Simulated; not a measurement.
# The perfect armchair MoS2 nanoribbon (N = 9, bare edges), part 3 of 4

What gap, if any, does the armchair MoS2 nanoribbon (N = 9, bare edges) have, and how does it change under strain?

DFT PBE, plane waves, PAW; relaxation of a wire's period (the session's first sound run).

So far, band gap (eV): step 3 (bands of the perfect wire) 0.490.

### 4. Strain along the wire, period over the relaxed period 0.96, k-mesh 1×1×12

This step: DFT PBE, plane waves, PAW; relaxation at a fixed period.

The period is set to 0.96 times the relaxed one and the atoms relax within it: strain changes bond lengths and angles, which shifts the bands against each other. Against the first PBE run of this kind, the mesh along the wire has 12 points against 15.

The cell differs from the one that the last finished run ended in (c 5.477 → 5.258 Å).

File input.yaml:

```yaml
crystal:
  lattice:
    - [19.72, 0.0, 0.0]
    - [0.0, 10.12, 0.0]
    - [0.0, 0.0, 5.2577765786]
  atoms:
    - { symbol: Mo, position: [0.185967825, 0.5, 0.021887142], spin: 0.3 }
    - { symbol: Mo, position: [0.338209799, 0.5, 0.994335355] }
    - { symbol: Mo, position: [0.5, 0.5, 0.001139288] }
    - { symbol: Mo, position: [0.661790201, 0.5, 0.994335355] }
    - { symbol: Mo, position: [0.814032175, 0.5, 0.021887142], spin: 0.3 }
    - { symbol: S, position: [0.172892734, 0.653656591, 0.324247873] }
    - { symbol: S, position: [0.172892734, 0.346343409, 0.324247873] }
    - { symbol: S, position: [0.336626966, 0.651564004, 0.334375284] }
    - { symbol: S, position: [0.336626966, 0.348435996, 0.334375284] }
    - { symbol: S, position: [0.5, 0.655307627, 0.333937074] }
    - { symbol: S, position: [0.5, 0.344692373, 0.333937074] }
    - { symbol: S, position: [0.663373034, 0.651564004, 0.334375284] }
    - { symbol: S, position: [0.663373034, 0.348435996, 0.334375284] }
    - { symbol: S, position: [0.827107266, 0.653656591, 0.324247873] }
    - { symbol: S, position: [0.827107266, 0.346343409, 0.324247873] }
    - { symbol: Mo, position: [0.253439167, 0.5, 0.50839003] }
    - { symbol: Mo, position: [0.419407324, 0.5, 0.499564737] }
    - { symbol: Mo, position: [0.580592676, 0.5, 0.499564737] }
    - { symbol: Mo, position: [0.746560833, 0.5, 0.50839003] }
    - { symbol: S, position: [0.258342149, 0.657922582, 0.828684636] }
    - { symbol: S, position: [0.258342149, 0.342077418, 0.828684636] }
    - { symbol: S, position: [0.419459022, 0.65466453, 0.833350214] }
    - { symbol: S, position: [0.419459022, 0.34533547, 0.833350214] }
    - { symbol: S, position: [0.580540978, 0.65466453, 0.833350214] }
    - { symbol: S, position: [0.580540978, 0.34533547, 0.833350214] }
    - { symbol: S, position: [0.741657851, 0.657922582, 0.828684636] }
    - { symbol: S, position: [0.741657851, 0.342077418, 0.828684636] }
magnetization:
  spin_polarized: true
kpoints:
  mp_grid: { grid: [1, 1, 12] }
  band_path: { path: ["Γ", Z], npoints: 90 }
scf:
  occupations: { method: fermi_dirac, width: 0.05 }
hamiltonian:
  xc: pbe
relax:
  max_steps: 40
  f_tol: 0.02
output:
  stress: true
```

Launch:

```sh
$ dft run input.yaml --threads 4 --pin off --max-ram 16384MiB --backend cpu --events-out ev --progress --plain --runs-dir out
```

Numbers of over 12 decimals in the logs are rounded to 6 here.

Log:

```text
Warning: output.stress: scf.convergence.dr2_threshold = 1e-7 eV (the SCF's general default) is looser than the 2.7e-9 eV advised for a printed stress (1e-10 eV for each atom of the cell: 27). What an SCF threshold leaves in a stress goes as its square root, and in the free energy as the threshold itself, and one threshold admits the most on a small cell: [figures from the program's tests cut] Every solve of this run  [...]
[...]
Crystal: 27 atoms, lattice volume = 1049.276 Å³
Basis set: ecut = 420 eV, 20445 PW (Γ), exchange–correlation on 270×144×72 points (8 copies of the dense FFT grid, shifted against one another)
Bands: 145, of which v1, the nominal top of the filled ones, is band 117 counted from 1 (116 counted from 0)
Symmetry: 4 space group operations
[...]
k-points: 7 of 12 (time reversal used)
[...]
Starting moments: Σ|m| = 0.6 μB on 2 of 27 sites
[...]
SCF iter   1: F=—  HF=-60870.630012 eV  |F-HF|=—  |Δ(HF+E_count)|=         —  Δρ=3.03e-2 (↑3.03e-2 ↓2.95e-2)  dr2=5.76e1  dr2_m=1.37e-2  M=0.026 μB ∫|m|=0.476 μB  β_m=0.30  ethr=3.10e-3  ⟨swp⟩=7.1  Hψ=9133  notcnv=0
[...]
SCF iter  16: F=-60856.809706 eV  HF=-60856.809707 eV  |F-HF|=7.81e-8  |Δ(HF+E_count)|=   7.07e-8  Δρ=1.36e-6 (↑1.36e-6 ↓6.68e-7)  dr2=9.31e-8  dr2_m=3.60e-9  M=0.000 μB ∫|m|=0.000 μB  ethr=3.84e-11  ⟨swp⟩=2.0  Hψ=3724  notcnv=0
[...]
SCF 1 converged in 16 iterations: F = -60856.809706 eV  dr2 = 9.31e-8
[...]
relax step   1: F+E_penalty+E_count = -60856.80970649 eV  Δ(F+E_penalty+E_count) = +0.000e0 eV  max|allowed force component| = 1.086e0 eV/Å  Δτ_max = 0.0000 Å  (16 SCF iters, dr2 threshold 1.00e-5 eV, accepted)
[...]
SCF iter  12: F=-60857.007603 eV  HF=-60857.007606 eV  |F-HF|=3.57e-6  |Δ(HF+E_count)|=   7.88e-6  Δρ=5.49e-6 (↑5.19e-6 ↓5.49e-6)  dr2=4.07e-6  dr2_m=1.02e-9  M=-0.000 μB ∫|m|=0.000 μB  ethr=3.22e-9  ⟨swp⟩=1.1  Hψ=5038  notcnv=0
[...]
SCF 2 converged in 12 iterations: F = -60857.007603 eV  dr2 = 4.07e-6
relax step   2: F+E_penalty+E_count = -60857.00760251 eV  Δ(F+E_penalty+E_count) = -1.979e-1 eV  max|allowed force component| = 4.329e-1 eV/Å  Δτ_max = 0.1952 Å  (12 SCF iters, dr2 threshold 7.37e-5 eV, accepted)
SCF iter   1: F=—  HF=-60857.073443 eV  |F-HF|=—  |Δ(HF+E_count)|=         —  Δρ=2.30e-3 (↑2.30e-3 ↓2.28e-3)  dr2=1.72e-1  dr2_m=1.23e-3  M=-0.000 μB ∫|m|=0.017 μB  β_m=0.30  ethr=1.24e-3  ⟨swp⟩=4.0  Hψ=4168  notcnv=0  defer=226
[...]
SCF iter  12: F=-60857.050851 eV  HF=-60857.050853 eV  |F-HF|=1.06e-6  |Δ(HF+E_count)|=   1.04e-6  Δρ=3.10e-6 (↑2.83e-6 ↓3.10e-6)  dr2=1.15e-6  dr2_m=2.70e-10  M=-0.000 μB ∫|m|=0.000 μB  ethr=1.51e-10  ⟨swp⟩=1.0  Hψ=5809  notcnv=0
[...]
SCF 3 converged in 12 iterations: F = -60857.050851 eV  dr2 = 1.15e-6
relax step   3: F+E_penalty+E_count = -60857.05085146 eV  Δ(F+E_penalty+E_count) = -4.325e-2 eV  max|allowed force component| = 1.906e-1 eV/Å  Δτ_max = 0.0852 Å  (12 SCF iters, dr2 threshold 1.17e-5 eV, accepted)
[...]
relax step   4: F+E_penalty+E_count = -60857.05468820 eV  Δ(F+E_penalty+E_count) = -3.837e-3 eV  max|allowed force component| = 1.084e-1 eV/Å  Δτ_max = 0.0060 Å  (6 SCF iters, dr2 threshold 5.77e-6 eV, accepted)
[...]
relax step   5: F+E_penalty+E_count = -60857.05542430 eV  Δ(F+E_penalty+E_count) = -7.361e-4 eV  max|allowed force component| = 4.868e-2 eV/Å  Δτ_max = 0.0127 Å  (7 SCF iters, dr2 threshold 2.28e-6 eV, accepted)
[...]
relax step   6: F+E_penalty+E_count = -60857.05646938 eV  Δ(F+E_penalty+E_count) = -1.045e-3 eV  max|allowed force component| = 5.087e-3 eV/Å  Δτ_max = 0.0064 Å  (9 SCF iters, dr2 threshold 4.78e-7 eV, accepted)
[...]
SCF iter   4: F=-60857.056470 eV  HF=-60857.056470 eV  |F-HF|=6.95e-9  |Δ(HF+E_count)|=   1.08e-8  Δρ=2.47e-7 (↑2.47e-7 ↓2.47e-7)  dr2=7.77e-9  dr2_m=1.61e-14  M=0.000 μB ∫|m|=0.000 μB  ethr=8.26e-12  ⟨swp⟩=1.1  Hψ=4878  notcnv=0
[...]
SCF 7 converged in 4 iterations: F = -60857.056470 eV  dr2 = 7.77e-9
relax step   7: F+E_penalty+E_count = -60857.05646972 eV  Δ(F+E_penalty+E_count) = -3.388e-7 eV  max|allowed force component| = 5.070e-3 eV/Å  Δτ_max = 0.0000 Å  (4 SCF iters, accepted)
[...]
the band table was solved once a step of the walk had ended and its energy, with any forces and stress, was formed, with the checks that follow a solve (9714 applications of the Hamiltonian). They found nothing against the state; the energy, forces and stress were not computed again (output.eigenvalues in the input reference)
[...]
SCF converged after 4 iterations
Magnetization: 0.0000 μB (117.0000 up, 117.0000 down)
Absolute magnetization: 0.0000 μB (∫|ρ↑−ρ↓|, with the PAW one-centre terms)
[...]
Per-site moments (μB) at R_I (Å): [(5.7891090121513415e-8, 0.947727), (2.7475983351714234e-8, 0.981589), (2.912800829820866e-9, 0.980070), (2.747598330424709e-8, 0.981589), (5.789109011867325e-8, 0.947727), (-6.265193178244357e-9, 0.947727), (-6.265193257830568e-9, 0.947727), (4.514068555754867e-9, 0.981589), (4.5140685571904894e-9, 0.981589), (-9.546139573844358e-10, 0.980070), (-9.546139162159586e-10, 0.980070), (4 [...]
Free energy (F): -60857.056470 eV
[...]
Internal energy: -60857.051409 eV  (E = F + TS)
E sigma→0 (E₀):  -60857.053939 eV
Entropy (-TS):   -0.005061 eV (-0.187 meV/atom)
Fermi energy:    2.144607 eV
[...]
--- Forces (eV/Å), atoms counted from 1 ---
  atom   1  Mo     0.00272210     0.00000000     0.00013325
  atom   2  Mo     0.00218965     0.00000000    -0.00121922
  atom   3  Mo     0.00000000     0.00000000     0.00506842
  atom   4  Mo    -0.00218965     0.00000000    -0.00121922
  atom   5  Mo    -0.00272210     0.00000000     0.00013325
  atom   6  S     -0.00312133    -0.00064402    -0.00092427
  atom   7  S     -0.00312133     0.00064402    -0.00092427
  atom   8  S      0.00028436     0.00171388    -0.00127390
  atom   9  S      0.00028436    -0.00171388    -0.00127390
  atom  10  S      0.00000000    -0.00042172     0.00039610
  atom  11  S      0.00000000     0.00042172     0.00039610
  atom  12  S     -0.00028436     0.00171388    -0.00127390
  atom  13  S     -0.00028436    -0.00171388    -0.00127390
  atom  14  S      0.00312133    -0.00064402    -0.00092427
  atom  15  S      0.00312133     0.00064402    -0.00092427
  atom  16  Mo     0.00211540     0.00000000     0.00137089
  atom  17  Mo     0.00278570     0.00000000    -0.00223360
  atom  18  Mo    -0.00278570     0.00000000    -0.00223360
  atom  19  Mo    -0.00211540     0.00000000     0.00137089
  atom  20  S      0.00139384    -0.00339034     0.00004637
  atom  21  S      0.00139384     0.00339034     0.00004637
  atom  22  S     -0.00367378     0.00071990     0.00164825
  atom  23  S     -0.00367378    -0.00071990     0.00164825
  atom  24  S      0.00367378     0.00071990     0.00164825
  atom  25  S      0.00367378    -0.00071990     0.00164825
  atom  26  S     -0.00139384    -0.00339034     0.00004637
  atom  27  S     -0.00139384     0.00339034     0.00004637
  max |Σ_I F_I| component: 5.09e-5 eV/Å
--- Stress (GPa, compression-positive) ---
        0.006840       0.000000       0.000000
        0.000000       0.038487       0.000000
        0.000000       0.000000       3.023845
  P = ⅓ Tr σ = 1.0231 GPa (10.231 kbar)
--- Band table (eV; the first three rows and the last of 14) ---
  k-point 0 ↑: bands = [... 113 lower, 1.6773, 1.6804, 1.8609, 1.9452, 2.3662, 2.4222, 2.5167, 2.5226, ... 24 higher]
  k-point 1 ↑: bands = [... 113 lower, 1.6760, 1.6864, 1.8324, 1.9034, 2.4116, 2.4660, 2.5060, 2.5153, ... 24 higher]
  k-point 2 ↑: bands = [... 113 lower, 1.6757, 1.6981, 1.7575, 1.7971, 2.4871, 2.5002, 2.5343, 2.5849, ... 24 higher]
  k-point 6 ↓: bands = [... 113 lower, 1.5405, 1.5521, 1.6235, 1.6615, 2.5148, 2.5633, 2.9268, 2.9633, ... 24 higher]
--- Relaxed structure (7 steps of the walk, 7 accepted, 0 SCFs on fresh bases) ---
  F+E_penalty+E_count = -60857.05646972 eV   max|allowed force component| = 5.070e-3 eV/Å
  atoms:
    - { symbol: Mo, position: [0.180916, 0.500000, 0.00936516] }
    - { symbol: Mo, position: [0.336479, 0.500000, 0.993357] }
    - { symbol: Mo, position: [0.5, 0.500000, -0.00133028] }
    - { symbol: Mo, position: [0.663521, 0.500000, 0.993357] }
    - { symbol: Mo, position: [0.819084, 0.500000, 0.00936516] }
    - { symbol: S, position: [0.167167, 0.653046, 0.327974] }
    - { symbol: S, position: [0.167167, 0.346954, 0.327974] }
    - { symbol: S, position: [0.334850, 0.653488, 0.336171] }
    - { symbol: S, position: [0.334850, 0.346512, 0.336171] }
    - { symbol: S, position: [0.5, 0.656635, 0.335285] }
    - { symbol: S, position: [0.5, 0.343365, 0.335285] }
    - { symbol: S, position: [0.665150, 0.653488, 0.336171] }
    - { symbol: S, position: [0.665150, 0.346512, 0.336171] }
    - { symbol: S, position: [0.832833, 0.653046, 0.327974] }
    - { symbol: S, position: [0.832833, 0.346954, 0.327974] }
    - { symbol: Mo, position: [0.250782, 0.500000, 0.504685] }
    - { symbol: Mo, position: [0.418343, 0.500000, 0.497443] }
    - { symbol: Mo, position: [0.581657, 0.500000, 0.497443] }
    - { symbol: Mo, position: [0.749218, 0.500000, 0.504685] }
    - { symbol: S, position: [0.255649, 0.659071, 0.831217] }
    - { symbol: S, position: [0.255649, 0.340929, 0.831217] }
    - { symbol: S, position: [0.418386, 0.656095, 0.834903] }
    - { symbol: S, position: [0.418386, 0.343905, 0.834903] }
    - { symbol: S, position: [0.581614, 0.656095, 0.834903] }
    - { symbol: S, position: [0.581614, 0.343905, 0.834903] }
    - { symbol: S, position: [0.744351, 0.659071, 0.831217] }
    - { symbol: S, position: [0.744351, 0.340929, 0.831217] }
```

It took 13 min on 4 threads of Intel Xeon Platinum 8259CL at 2.50GHz (Skylake/Cascade Lake), shared host; peak memory 12 GiB; 50 min of CPU time.

Step by step:

```csv
step,energy less that of the first step (eV),largest force component (eV/Å)
1,0.0000,1.0861
2,-0.1979,0.4329
3,-0.2411,0.1906
4,-0.2450,0.1084
5,-0.2457,0.0487
6,-0.2468,0.0051
7,-0.2468,0.0051
```

The run keeps the 4 symmetry operations that it works with, so distortions that break them were not tested.

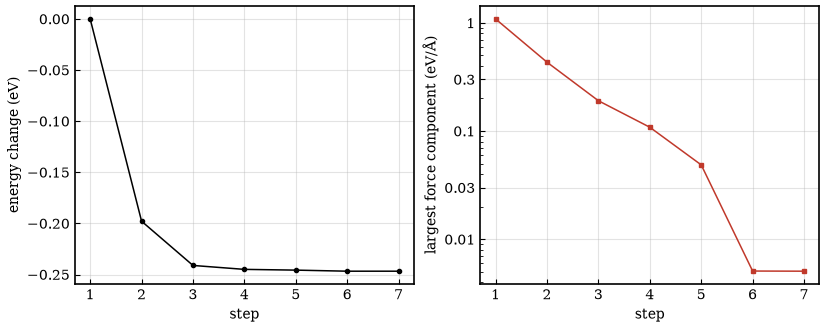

Energy and largest force along the relaxation.

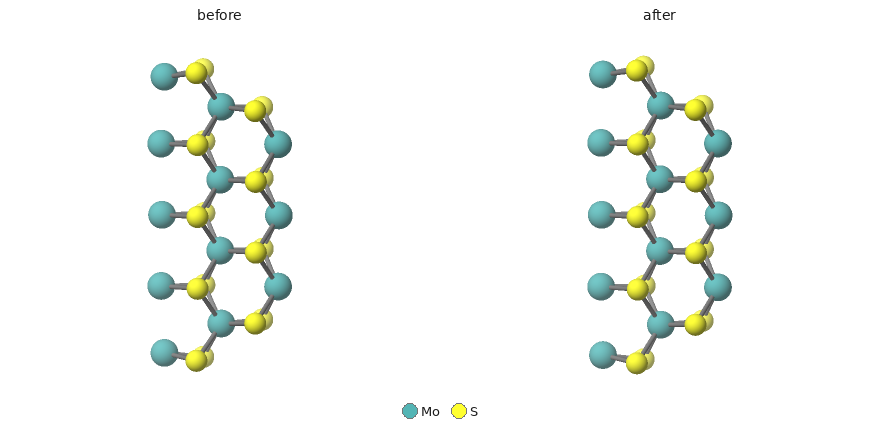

Before and after, at one scale.

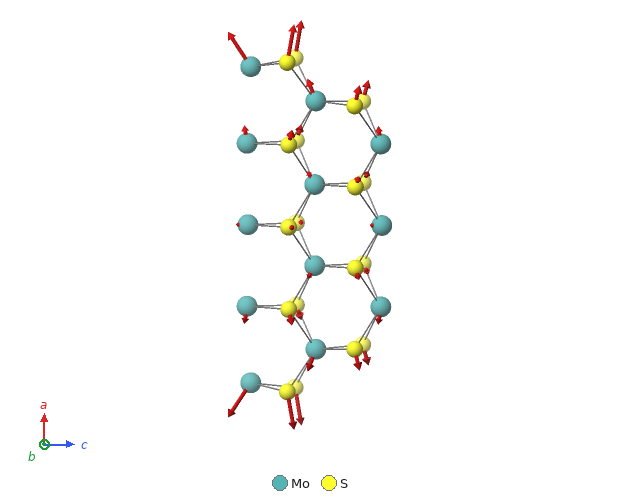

Displacements in the relaxation, exaggerated; the longest in the cell stands for 0.12 Å. Some periodic images of atoms are drawn too.

The atoms that moved most (Å):

```csv
atom,dx,dy,dz,length
Mo1,-0.100,0.000,-0.066,0.119
Mo5,0.100,0.000,-0.066,0.119
S6,-0.113,-0.006,0.020,0.115
S7,-0.113,0.006,0.020,0.115
S14,0.113,-0.006,0.020,0.115
S15,0.113,0.006,0.020,0.115
S26,0.053,0.012,0.013,0.056
S27,0.053,-0.012,0.013,0.056
```

The relaxed structure:

```xyz
27
Lattice="19.7200 0.0000 0.0000 0.0000 10.1200 0.0000 0.0000 0.0000 5.2578" Properties=species:S:1:pos:R:3
Mo    3.5677    5.0600    0.0492
Mo    6.6354    5.0600    5.2228
Mo    9.8600    5.0600   -0.0070
Mo   13.0846    5.0600    5.2228
Mo   16.1523    5.0600    0.0492
S     3.2965    6.6088    1.7244
S     3.2965    3.5112    1.7244
S     6.6032    6.6133    1.7675
S     6.6032    3.5067    1.7675
S     9.8600    6.6451    1.7629
S     9.8600    3.4749    1.7629
S    13.1168    6.6133    1.7675
S    13.1168    3.5067    1.7675
S    16.4235    6.6088    1.7244
S    16.4235    3.5112    1.7244
Mo    4.9454    5.0600    2.6535
Mo    8.2497    5.0600    2.6154
Mo   11.4703    5.0600    2.6154
Mo   14.7746    5.0600    2.6535
S     5.0414    6.6698    4.3704
S     5.0414    3.4502    4.3704
S     8.2506    6.6397    4.3897
S     8.2506    3.4803    4.3897
S    11.4694    6.6397    4.3897
S    11.4694    3.4803    4.3897
S    14.6786    6.6698    4.3704
S    14.6786    3.4502    4.3704
```

This step gave:

```yaml
energy_at_zero_smearing: -60857.0539 eV
band_gap: 0.421 eV
```

The gap is 0.421 eV, against 0.490 eV under PBE at the relaxed period, with no moment.

### 5. At a strained period, period over the relaxed period 0.98, k-mesh 1×1×12

The period is set to 0.98 times the relaxed one and the atoms relax within it: strain changes bond lengths and angles, which shifts the bands against each other. Against the first PBE run of this kind, the mesh along the wire has 12 points against 15.

The cell differs from the one that the last finished run ended in (c 5.258 → 5.367 Å).

Edit input.yaml of step 4 so:

```diff
@@ -4,3 +4,3 @@
     - [0.0, 10.12, 0.0]
-    - [0.0, 0.0, 5.2577765786]
+    - [0.0, 0.0, 5.3673135906]
   atoms:
```

Log:

```text
[...]
Crystal: 27 atoms, lattice volume = 1071.135 Å³
Basis set: ecut = 420 eV, 20849 PW (Γ), exchange–correlation on 270×144×72 points (8 copies of the dense FFT grid, shifted against one another)
Bands: 145, of which v1, the nominal top of the filled ones, is band 117 counted from 1 (116 counted from 0)
[...]
- { symbol: Mo, position: [0.418933, 0.500000, 0.498452] }
    - { symbol: Mo, position: [0.581067, 0.500000, 0.498452] }
    - { symbol: Mo, position: [0.747797, 0.500000, 0.506984] }
[...]
- { symbol: S, position: [0.581022, 0.655436, 0.833879] }
    - { symbol: S, position: [0.581022, 0.344564, 0.833879] }
    - { symbol: S, position: [0.742792, 0.658640, 0.829978] }
    - { symbol: S, position: [0.742792, 0.341360, 0.829978] }
[key lines of the parts left out:]
SCF converged after 2 iterations
Magnetization: 0.0000 μB (117.0000 up, 117.0000 down)
Free energy (F): -60857.362080 eV
Fermi energy:    1.982171 eV
P = ⅓ Tr σ = 0.5125 GPa (5.125 kbar)
```

Wall time 12 min (4 threads); peak memory 13 GiB.

Relaxation path:

```csv
step,energy less that of the first step (eV),largest force component (eV/Å)
1,0.0000,0.5223
2,-0.0445,0.2200
3,-0.0564,0.0910
4,-0.0573,0.0545
5,-0.0576,0.0182
6,-0.0576,0.0182
```

Forces are held to the 4 operations that the run works with; a distortion that breaks them can't arise in this run.

The atoms that moved most (Å):

```csv
atom,dx,dy,dz,length
S15,0.053,0.002,0.011,0.054
S14,0.053,-0.002,0.011,0.054
S7,-0.053,0.002,0.011,0.054
S6,-0.053,-0.002,0.011,0.054
Mo1,-0.043,0.000,-0.029,0.052
Mo5,0.043,0.000,-0.029,0.052
Mo19,0.024,0.000,-0.008,0.026
Mo16,-0.024,0.000,-0.008,0.026
```

Final coordinates:

```xyz
27
Lattice="19.7200 0.0000 0.0000 0.0000 10.1200 0.0000 0.0000 0.0000 5.3673" Properties=species:S:1:pos:R:3
Mo    3.6240    5.0600    0.0881
Mo    6.6544    5.0600    5.3329
Mo    9.8600    5.0600   -0.0010
Mo   13.0656    5.0600    5.3329
Mo   16.0960    5.0600    0.0881
S     3.3566    6.6131    1.7514
S     3.3566    3.5069    1.7514
S     6.6220    6.6031    1.7979
S     6.6220    3.5169    1.7979
S     9.8600    6.6388    1.7946
S     9.8600    3.4812    1.7946
S    13.0980    6.6031    1.7979
S    13.0980    3.5169    1.7979
S    16.3634    6.6131    1.7514
S    16.3634    3.5069    1.7514
Mo    4.9734    5.0600    2.7211
Mo    8.2614    5.0600    2.6753
Mo   11.4586    5.0600    2.6753
Mo   14.7466    5.0600    2.7211
S     5.0721    6.6654    4.4548
S     5.0721    3.4546    4.4548
S     8.2622    6.6330    4.4757
S     8.2622    3.4870    4.4757
S    11.4578    6.6330    4.4757
S    11.4578    3.4870    4.4757
S    14.6479    6.6654    4.4548
S    14.6479    3.4546    4.4548
```

The gap is 0.457 eV, against 0.490 eV under PBE at the relaxed period, with no moment.

(Part 3 of 4 ends here.)

[Logs are printed without paths, hosts, clocks, repeated set-up lines and the standing remarks that a program may print on its own settings, such as how far it seeks lower states.]

[Hosts, paths, dates, database ids (printed as entryN), source tags and the programs' standing remarks are cut or masked in the printed files.]
